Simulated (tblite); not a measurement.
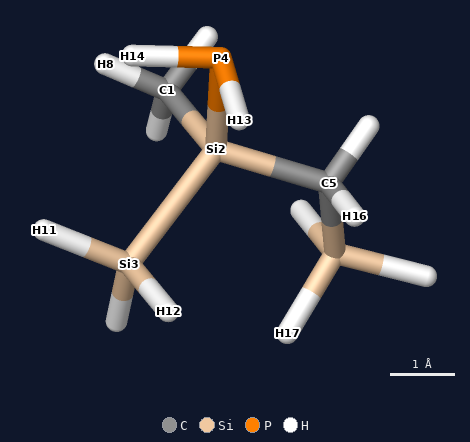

Figure 1. The input geometry (stick view, seen at a tilt; atoms are numbered from 1 in the order of the input). Bond lengths as drawn: C–H 1.09 to 1.11 Å, C–Si 1.84 to 1.86 Å, H–P 1.41 to 1.43 Å, H–Si 1.47 to 1.50 Å, P–Si 2.26 Å and Si–Si 2.33 Å.

Run report: C2H13PSi3, geometry relaxation

C2H13PSi3, computed with GFN2-xTB geometry optimisation, gas phase (tblite 0.8.0).

It belongs to a series of runs on one base structure; here: N replaced by P.

## The input
```
{"job": {"kind": "relax", "xc": "GFN2-xTB", "basis": "xTB"}, "charge": 0, "multiplicity": 1}
C     -0.299400     0.864300    -1.800900
Si    -0.464600     0.364400    -0.033600
Si    -1.196000    -1.843100     0.092400
P     -2.071700     1.685400     0.858100
C      1.051100     0.661000     1.009800
Si     2.485600    -0.277500     0.322200
H      0.394500     0.231600    -2.349200
H     -1.265300     0.812200    -2.312500
H      0.054500     1.895100    -1.885100
H     -0.243800    -2.732200    -0.598400
H     -2.535600    -1.949900    -0.572200
H     -1.330400    -2.247100     1.515600
H     -2.280100     0.938600     2.065100
H     -3.164900     1.111900     0.173000
H      1.286200     1.740800     1.013100
H      0.871200     0.373200     2.055600
H      2.240400    -1.733800     0.396100
H      2.754200     0.093500    -1.086100
H      3.704300     0.021000     1.129600
```

The first line tells a small driver script what to run in tblite; the rest is the geometry in Å.

Run as:
```bash
OMP_NUM_THREADS=1 python <driver script> task.json out
```

## What the program printed
```
step      E/eV     max force
  0    -505.44556    1.955
  1    -505.57436    0.886
  2    -505.62084    0.395
  3    -505.63804    0.416
  4    -505.65204    0.345
  5    -505.66463    0.248
  6    -505.67366    0.198
  7    -505.67948    0.161
  8    -505.68331    0.147
  9    -505.68698    0.127
 10    -505.69085    0.150
 11    -505.69431    0.146
 12    -505.69684    0.118
 13    -505.69847    0.086
 14    -505.69978    0.077
 15    -505.70112    0.092
 16    -505.70245    0.075
 17    -505.70380    0.099
 18    -505.70520    0.107
 19    -505.70669    0.110
 20    -505.70823    0.114
 21    -505.70970    0.100
 22    -505.71088    0.070
 23    -505.71177    0.086
 24    -505.71251    0.071
 25    -505.71320    0.080
 26    -505.71378    0.070
 27    -505.71420    0.047
 28    -505.71450    0.047
 29    -505.71480    0.053
 30    -505.71514    0.063
 31    -505.71543    0.048
 32    -505.71560    0.026
 33    -505.71570    0.022
 34    -505.71578    0.029
 35    -505.71587    0.030
 36    -505.71596    0.023
 37    -505.71601    0.018
 38    -505.71604    0.016
 39    -505.71607    0.017
 40    -505.71611    0.019
 41    -505.71616    0.020
 42    -505.71620    0.018
 43    -505.71624    0.018
 44    -505.71628    0.016
 45    -505.71632    0.015
 46    -505.71636    0.016
 47    -505.71641    0.018
 48    -505.71646    0.023
 49    -505.71652    0.026
 50    -505.71657    0.022
 51    -505.71661    0.015
 52    -505.71664    0.017
 53    -505.71667    0.017
 54    -505.71671    0.023
 55    -505.71674    0.021
 56    -505.71677    0.012
 57    -505.71679    0.014
 58    -505.71681    0.012
 59    -505.71683    0.016
 60    -505.71685    0.014
 61    -505.71686    0.009
```

## Trajectory as extended XYZ (Å, eV, eV/Å), 12 of the 62 frames kept, from step=0 to step=61
```
19
Properties=species:S:1:pos:R:3:forces:R:3 step=0 energy=-505.44556
C    -0.2994    0.8643   -1.8009    0.1050   0.6420  -1.3440
Si   -0.4646    0.3644   -0.0336   -1.4330  -0.8150   1.0510
Si   -1.1960   -1.8431    0.0924   -0.2500  -0.1140  -0.0410
P    -2.0717    1.6854    0.8581   -0.5370  -0.0580   0.4880
C     1.0511    0.6610    1.0098    0.0980   0.9700   0.7510
Si    2.4856   -0.2775    0.3222    1.5500  -0.6440  -0.2120
H     0.3945    0.2316   -2.3492   -0.0150   0.0390   0.0170
H    -1.2653    0.8122   -2.3125    0.1990   0.0330   0.0770
H     0.0545    1.8951   -1.8851   -0.0440  -0.1170  -0.1110
H    -0.2438   -2.7322   -0.5984   -0.2280  -0.0340   0.1280
H    -2.5356   -1.9499   -0.5722    0.4700  -0.1090   0.2820
H    -1.3304   -2.2471    1.5156   -0.0170  -0.0440  -0.3900
H    -2.2801    0.9386    2.0651    0.1000   0.3020  -0.8560
H    -3.1649    1.1119    0.1730    0.4570   0.0660   0.3440
H     1.2862    1.7408    1.0131   -0.0660  -0.3740   0.1190
H     0.8712    0.3732    2.0556    0.0090   0.1320  -0.3080
H     2.2404   -1.7338    0.3961   -0.0030   0.2520  -0.0340
H     2.7542    0.0935   -1.0861   -0.0740  -0.0560   0.2930
H     3.7043    0.0210    1.1296   -0.3210  -0.0710  -0.2540
19
Properties=species:S:1:pos:R:3:forces:R:3 step=6 energy=-505.67366
C    -0.3045    0.8832   -1.8155   -0.0310   0.0920  -0.1450
Si   -0.5422    0.3564    0.0073    0.0850   0.1250  -0.0530
Si   -1.2073   -1.8663    0.0916    0.0160   0.1580   0.0020
P    -2.1082    1.7469    0.8839    0.0050  -0.0650  -0.0070
C     1.0623    0.6688    1.0027   -0.0730   0.1250   0.0940
Si    2.5456   -0.2928    0.3268    0.0480   0.0260   0.0510
H     0.3942    0.2394   -2.3477   -0.0520   0.0330   0.1420
H    -1.2582    0.8264   -2.3382    0.0530   0.0420  -0.0100
H     0.0570    1.9063   -1.9081   -0.0350  -0.0640   0.0360
H    -0.2725   -2.7544   -0.5857    0.0210  -0.1410  -0.0350
H    -2.5135   -1.9864   -0.5495   -0.1220  -0.1490  -0.0270
H    -1.3415   -2.2783    1.4844   -0.0470  -0.1680   0.0930
H    -2.2873    0.9431    1.9978   -0.0030   0.0660   0.0220
H    -3.1356    1.1051    0.2160   -0.0460   0.0670  -0.0090
H     1.2863    1.7389    1.0295   -0.0030  -0.0900  -0.0820
H     0.8829    0.3901    2.0442    0.0370  -0.0380  -0.0610
H     2.2438   -1.7257    0.3928    0.0470   0.0110   0.0130
H     2.7592    0.0889   -1.0692    0.0690  -0.0020   0.0040
H     3.7299    0.0195    1.1294    0.0310  -0.0270  -0.0290
19
Properties=species:S:1:pos:R:3:forces:R:3 step=11 energy=-505.69431
C    -0.3156    0.9019   -1.8254    0.0060  -0.0130   0.0850
Si   -0.5470    0.3806    0.0006    0.0010  -0.1370   0.0110
Si   -1.2112   -1.8586    0.0935   -0.0400  -0.1400   0.0130
P    -2.1146    1.7586    0.8842    0.0280   0.0680  -0.0350
C     1.0622    0.6746    1.0003    0.0260  -0.0380  -0.0610
Si    2.5596   -0.2863    0.3371   -0.0540   0.0180  -0.0230
H     0.3912    0.2421   -2.3182    0.0060   0.0200  -0.0250
H    -1.2584    0.8440   -2.3618    0.0070   0.0270  -0.0240
H     0.0560    1.9177   -1.9114    0.0030   0.0430  -0.0240
H    -0.2907   -2.7857   -0.5805   -0.0640   0.0700   0.0460
H    -2.5260   -2.0398   -0.5418    0.0490  -0.0250   0.0380
H    -1.3565   -2.3301    1.4806    0.0040   0.0070  -0.0900
H    -2.2912    0.9594    1.9946   -0.0060  -0.0010   0.1070
H    -3.1459    1.1227    0.2227   -0.0700   0.0340  -0.0440
H     1.2908    1.7404    1.0150    0.0090   0.0120   0.0110
H     0.8913    0.3847    2.0387   -0.0160   0.0380  -0.0220
H     2.2602   -1.7181    0.3974    0.0250  -0.0190   0.0270
H     2.7830    0.0873   -1.0591    0.0530   0.0210  -0.0180
H     3.7531    0.0136    1.1260    0.0320   0.0130   0.0270
19
Properties=species:S:1:pos:R:3:forces:R:3 step=17 energy=-505.70380
C    -0.3177    0.9104   -1.8168    0.0100  -0.0170  -0.0260
Si   -0.5553    0.3585    0.0004   -0.0460   0.0440  -0.0100
Si   -1.2259   -1.8796    0.0962   -0.0100  -0.0430  -0.0050
P    -2.1116    1.7615    0.8808    0.0240   0.0040  -0.0020
C     1.0615    0.6723    0.9847    0.0380  -0.0400  -0.0110
Si    2.5689   -0.2822    0.3350    0.0210  -0.0170  -0.0180
H     0.3905    0.2560   -2.3125    0.0540  -0.0240  -0.0410
H    -1.2493    0.8614   -2.3719   -0.0670  -0.0200   0.0160
H     0.0533    1.9264   -1.9093    0.0240   0.0380   0.0880
H    -0.3029   -2.7944   -0.5761    0.0280  -0.0080  -0.0240
H    -2.5354   -2.0795   -0.5332   -0.0270  -0.0030  -0.0070
H    -1.3655   -2.3630    1.4731   -0.0020  -0.0020   0.0300
H    -2.2960    0.9848    2.0136   -0.0280   0.0270  -0.0350
H    -3.1667    1.1534    0.2195    0.0240   0.0200   0.0490
H     1.2906    1.7378    1.0043   -0.0300   0.0330  -0.0660
H     0.8910    0.3947    2.0252   -0.0090  -0.0310   0.0310
H     2.2793   -1.7184    0.4096    0.0190   0.0300  -0.0050
H     2.8166    0.0943   -1.0594    0.0140  -0.0080   0.0300
H     3.7647    0.0149    1.1294   -0.0370   0.0180   0.0050
19
Properties=species:S:1:pos:R:3:forces:R:3 step=22 energy=-505.71088
C    -0.3146    0.9105   -1.8159   -0.0160  -0.0040   0.0240
Si   -0.5695    0.3384   -0.0038    0.0290  -0.0600  -0.0040
Si   -1.2426   -1.9120    0.0969    0.0190   0.0670  -0.0050
P    -2.0978    1.7739    0.8777    0.0100   0.0050   0.0040
C     1.0602    0.6610    0.9665   -0.0600   0.0170   0.0060
Si    2.5813   -0.2808    0.3299   -0.0130   0.0220   0.0360
H     0.4022    0.2719   -2.3261   -0.0430   0.0310   0.0230
H    -1.2514    0.8703   -2.3674    0.0460   0.0070  -0.0020
H     0.0542    1.9330   -1.8696   -0.0270  -0.0500   0.0220
H    -0.2993   -2.8040   -0.5842   -0.0330   0.0060   0.0120
H    -2.5568   -2.1146   -0.5294    0.0390  -0.0080   0.0170
H    -1.3733   -2.3903    1.4798    0.0060   0.0050  -0.0390
H    -2.3122    1.0194    2.0192    0.0240   0.0100  -0.0180
H    -3.1768    1.1905    0.2360    0.0210   0.0120  -0.0060
H     1.2741    1.7323    0.9680   -0.0190  -0.0350  -0.0430
H     0.8908    0.3980    2.0128    0.0260  -0.0190  -0.0200
H     2.3040   -1.7160    0.4185    0.0070  -0.0160  -0.0310
H     2.8559    0.1000   -1.0566   -0.0070  -0.0160  -0.0010
H     3.7620    0.0277    1.1402   -0.0080   0.0270   0.0240
19
Properties=species:S:1:pos:R:3:forces:R:3 step=28 energy=-505.71450
C    -0.3182    0.9069   -1.8071   -0.0080   0.0120  -0.0190
Si   -0.5770    0.3209   -0.0041    0.0200   0.0010  -0.0040
Si   -1.2458   -1.9162    0.0956   -0.0080  -0.0460   0.0020
P    -2.0823    1.7793    0.8730   -0.0030   0.0430   0.0030
C     1.0520    0.6517    0.9559    0.0090  -0.0020   0.0050
Si    2.5852   -0.2782    0.3334   -0.0050  -0.0030  -0.0010
H     0.4015    0.2829   -2.3280    0.0030  -0.0160   0.0260
H    -1.2480    0.8766   -2.3680   -0.0200   0.0020  -0.0060
H     0.0481    1.9295   -1.8388   -0.0050   0.0130   0.0030
H    -0.3059   -2.8081   -0.5864    0.0000  -0.0090  -0.0060
H    -2.5581   -2.1334   -0.5242   -0.0040   0.0050  -0.0080
H    -1.3742   -2.4015    1.4742    0.0090   0.0030   0.0050
H    -2.3108    1.0394    2.0188    0.0280  -0.0110   0.0150
H    -3.1746    1.2141    0.2406    0.0060   0.0010  -0.0260
H     1.2565    1.7239    0.9366   -0.0080  -0.0110   0.0120
H     0.8957    0.3956    2.0053   -0.0040   0.0190  -0.0010
H     2.3201   -1.7162    0.4121    0.0070  -0.0190  -0.0110
H     2.8719    0.0968   -1.0516   -0.0060   0.0010  -0.0130
H     3.7540    0.0452    1.1551   -0.0110   0.0190   0.0230
19
Properties=species:S:1:pos:R:3:forces:R:3 step=33 energy=-505.71570
C    -0.3229    0.9078   -1.8058   -0.0010   0.0000   0.0090
Si   -0.5794    0.3164   -0.0043   -0.0170   0.0010   0.0020
Si   -1.2473   -1.9239    0.0948    0.0010  -0.0020  -0.0030
P    -2.0766    1.7868    0.8725    0.0180  -0.0100  -0.0050
C     1.0507    0.6469    0.9531   -0.0060   0.0040   0.0030
Si    2.5873   -0.2797    0.3343   -0.0120   0.0020  -0.0030
H     0.4002    0.2828   -2.3206   -0.0030   0.0060  -0.0040
H    -1.2507    0.8797   -2.3707   -0.0010  -0.0050   0.0040
H     0.0432    1.9309   -1.8293    0.0000   0.0020  -0.0170
H    -0.3078   -2.8145   -0.5897   -0.0010  -0.0080  -0.0020
H    -2.5598   -2.1383   -0.5256   -0.0040  -0.0010  -0.0020
H    -1.3712   -2.4049    1.4751    0.0040  -0.0050   0.0020
H    -2.2992    1.0446    2.0196    0.0000   0.0030  -0.0100
H    -3.1683    1.2238    0.2345    0.0120   0.0060   0.0110
H     1.2489    1.7196    0.9297    0.0190   0.0110   0.0000
H     0.8959    0.3996    2.0044   -0.0100  -0.0100   0.0080
H     2.3282   -1.7205    0.4050    0.0130   0.0060   0.0020
H     2.8735    0.0949   -1.0519    0.0010   0.0030   0.0060
H     3.7454    0.0574    1.1673   -0.0150  -0.0020  -0.0010
19
Properties=species:S:1:pos:R:3:forces:R:3 step=39 energy=-505.71607
C    -0.3247    0.9084   -1.8048    0.0020  -0.0020  -0.0070
Si   -0.5812    0.3144   -0.0041    0.0080  -0.0070  -0.0130
Si   -1.2480   -1.9281    0.0938    0.0030   0.0150  -0.0030
P    -2.0696    1.7893    0.8718   -0.0080   0.0010   0.0100
C     1.0482    0.6467    0.9534   -0.0010  -0.0010   0.0010
Si    2.5843   -0.2790    0.3344    0.0090  -0.0030   0.0020
H     0.3990    0.2842   -2.3197   -0.0010   0.0000  -0.0070
H    -1.2524    0.8788   -2.3700    0.0000  -0.0050   0.0040
H     0.0408    1.9318   -1.8311   -0.0060  -0.0030  -0.0030
H    -0.3095   -2.8194   -0.5915   -0.0020  -0.0040  -0.0020
H    -2.5613   -2.1407   -0.5261    0.0010  -0.0020   0.0030
H    -1.3686   -2.4081    1.4750    0.0010  -0.0050  -0.0020
H    -2.2951    1.0473    2.0179    0.0030   0.0050   0.0000
H    -3.1633    1.2295    0.2356    0.0020   0.0090   0.0020
H     1.2512    1.7189    0.9284   -0.0040  -0.0010   0.0060
H     0.8926    0.3992    2.0048   -0.0040   0.0000   0.0010
H     2.3355   -1.7210    0.4036   -0.0010  -0.0040   0.0030
H     2.8745    0.0960   -1.0503   -0.0020   0.0070   0.0000
H     3.7378    0.0611    1.1714    0.0010   0.0010   0.0030
19
Properties=species:S:1:pos:R:3:forces:R:3 step=44 energy=-505.71628
C    -0.3250    0.9072   -1.8075   -0.0050  -0.0010  -0.0020
Si   -0.5795    0.3137   -0.0070   -0.0050   0.0070   0.0110
Si   -1.2470   -1.9274    0.0921   -0.0020  -0.0160   0.0010
P    -2.0646    1.7917    0.8734    0.0100   0.0030  -0.0060
C     1.0475    0.6451    0.9540   -0.0010   0.0010   0.0040
Si    2.5847   -0.2796    0.3356   -0.0020   0.0050   0.0070
H     0.3985    0.2847   -2.3246   -0.0020   0.0010  -0.0050
H    -1.2550    0.8748   -2.3682   -0.0030  -0.0040  -0.0110
H     0.0366    1.9318   -1.8345    0.0000  -0.0010  -0.0050
H    -0.3126   -2.8235   -0.5931    0.0020   0.0050  -0.0050
H    -2.5614   -2.1428   -0.5245   -0.0020   0.0050   0.0000
H    -1.3661   -2.4117    1.4722    0.0020   0.0050   0.0000
H    -2.2921    1.0502    2.0189    0.0030  -0.0040   0.0060
H    -3.1607    1.2374    0.2376   -0.0060   0.0030  -0.0020
H     1.2508    1.7175    0.9312   -0.0030  -0.0010  -0.0020
H     0.8879    0.3984    2.0050    0.0030  -0.0110  -0.0010
H     2.3402   -1.7224    0.4044   -0.0030   0.0010  -0.0010
H     2.8738    0.1003   -1.0483    0.0000   0.0000   0.0040
H     3.7341    0.0640    1.1759    0.0140   0.0010   0.0050
19
Properties=species:S:1:pos:R:3:forces:R:3 step=50 energy=-505.71657
C    -0.3291    0.9042   -1.8127   -0.0010  -0.0020   0.0010
Si   -0.5784    0.3131   -0.0089   -0.0090  -0.0080  -0.0190
Si   -1.2461   -1.9300    0.0894    0.0010   0.0110  -0.0010
P    -2.0564    1.7959    0.8755    0.0000  -0.0050  -0.0020
C     1.0463    0.6425    0.9567   -0.0010  -0.0050  -0.0040
Si    2.5870   -0.2777    0.3423    0.0070  -0.0010  -0.0050
H     0.3955    0.2854   -2.3329    0.0000  -0.0090   0.0120
H    -1.2600    0.8661   -2.3720   -0.0010   0.0010   0.0030
H     0.0289    1.9301   -1.8435   -0.0090   0.0000   0.0020
H    -0.3148   -2.8264   -0.5998    0.0010   0.0060  -0.0040
H    -2.5631   -2.1418   -0.5226   -0.0020   0.0010  -0.0010
H    -1.3608   -2.4139    1.4698    0.0020   0.0000   0.0030
H    -2.2850    1.0532    2.0209    0.0010   0.0020  -0.0080
H    -3.1583    1.2511    0.2404    0.0060   0.0020   0.0070
H     1.2480    1.7149    0.9367   -0.0020   0.0040   0.0090
H     0.8837    0.3907    2.0059   -0.0020   0.0010   0.0060
H     2.3446   -1.7215    0.4049    0.0010   0.0060   0.0050
H     2.8718    0.1062   -1.0412    0.0100   0.0010   0.0000
H     3.7363    0.0673    1.1834   -0.0010  -0.0050  -0.0030
19
Properties=species:S:1:pos:R:3:forces:R:3 step=55 energy=-505.71674
C    -0.3322    0.9019   -1.8158   -0.0020  -0.0010   0.0020
Si   -0.5792    0.3108   -0.0126    0.0090   0.0070   0.0180
Si   -1.2463   -1.9307    0.0878   -0.0030   0.0000   0.0000
P    -2.0497    1.7979    0.8754   -0.0020   0.0060   0.0020
C     1.0445    0.6396    0.9573    0.0010   0.0040   0.0020
Si    2.5892   -0.2758    0.3450   -0.0040   0.0020  -0.0020
H     0.3939    0.2831   -2.3338   -0.0010   0.0020   0.0000
H    -1.2635    0.8614   -2.3743    0.0000  -0.0070  -0.0020
H     0.0215    1.9291   -1.8474    0.0030  -0.0030   0.0000
H    -0.3161   -2.8252   -0.6054   -0.0010   0.0040  -0.0020
H    -2.5650   -2.1413   -0.5213   -0.0010  -0.0010   0.0020
H    -1.3569   -2.4148    1.4686    0.0020   0.0000  -0.0030
H    -2.2805    1.0558    2.0201    0.0040  -0.0010   0.0000
H    -3.1563    1.2601    0.2438   -0.0020  -0.0030  -0.0040
H     1.2446    1.7128    0.9420   -0.0050  -0.0020  -0.0020
H     0.8806    0.3861    2.0063   -0.0060  -0.0060  -0.0080
H     2.3480   -1.7194    0.4072    0.0000  -0.0040   0.0020
H     2.8756    0.1100   -1.0375    0.0090   0.0010  -0.0050
H     3.7379    0.0679    1.1871   -0.0010   0.0000   0.0000
19
Properties=species:S:1:pos:R:3:forces:R:3 step=61 energy=-505.71686
C    -0.3350    0.8994   -1.8166    0.0030   0.0000  -0.0030
Si   -0.5790    0.3115   -0.0122   -0.0060   0.0040  -0.0020
Si   -1.2470   -1.9297    0.0864   -0.0020  -0.0020   0.0010
P    -2.0468    1.8013    0.8759    0.0000   0.0010  -0.0010
C     1.0442    0.6386    0.9580   -0.0050   0.0000  -0.0030
Si    2.5905   -0.2745    0.3455   -0.0030   0.0020   0.0020
H     0.3926    0.2817   -2.3338    0.0040  -0.0030   0.0000
H    -1.2658    0.8549   -2.3756    0.0000  -0.0030   0.0040
H     0.0168    1.9272   -1.8507   -0.0010   0.0010  -0.0010
H    -0.3176   -2.8222   -0.6104   -0.0020   0.0040  -0.0020
H    -2.5669   -2.1410   -0.5198   -0.0010   0.0000   0.0020
H    -1.3532   -2.4154    1.4669    0.0010  -0.0010  -0.0020
H    -2.2758    1.0572    2.0196   -0.0020   0.0010   0.0050
H    -3.1545    1.2652    0.2448   -0.0010  -0.0020  -0.0020
H     1.2411    1.7122    0.9464    0.0050  -0.0030   0.0030
H     0.8765    0.3802    2.0051    0.0080   0.0000  -0.0030
H     2.3504   -1.7185    0.4094   -0.0010   0.0010  -0.0040
H     2.8817    0.1129   -1.0359    0.0010  -0.0020   0.0010
H     3.7381    0.0683    1.1895    0.0000   0.0030   0.0030
```

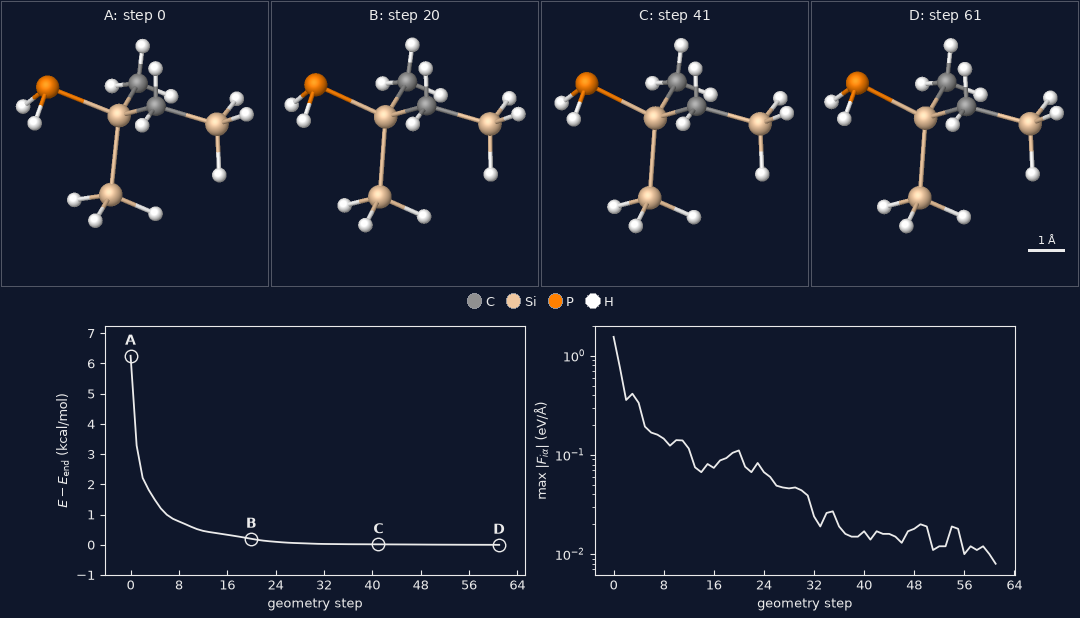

Figure 2. Frames of the relaxation (ball-and-stick view, seen at a tilt) above the curves, on which the letters mark them (steps are counted from 0).

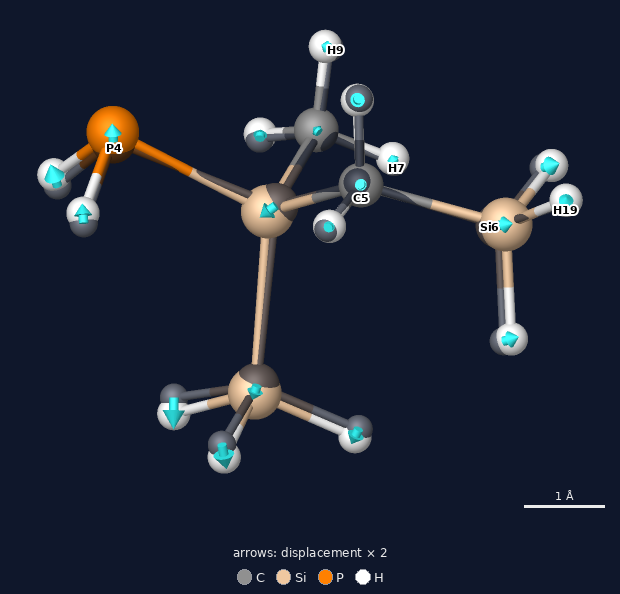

Figure 3. Start (faint) and end (solid) with the displacements as teal arrows, magnified 2 times (ball-and-stick view, seen at a tilt). The two geometries are laid on each other by the best rigid fit. The atom that moves furthest after the best rigid fit is H11 (0.20 Å). By element the largest moves are H 0.20 Å, Si 0.13 Å, P 0.12 Å, C 0.06 Å. Among the contacts that change: C1–Si2 1.844 → 1.913 Å, Si2–C5 1.864 → 1.919 Å, P4–H13 1.435 → 1.384 Å, C5–Si6 1.847 → 1.897 Å. Among the angles that change: Si3–Si2–P4 108.0° → 115.3°, C1–Si2–C5 114.9° → 108.5°, Si2–C5–Si6 110.0° → 116.4°. The energy falls by 6.26 kcal/mol in 61 geometry steps. The largest force component goes from 1.6 to 0.008 eV/Å. (Atoms are counted from 1 in the order of the input.)

## Key numbers

```csv
quantity,value
outcome,converged
total energy,−505.7169 eV
hardware,"1 CPU thread, shared host"
wall time,0.6 s
peak memory,0.18 GiB
```

Hardware used: one thread of Arm Neoverse V1. The machine was shared with other jobs.
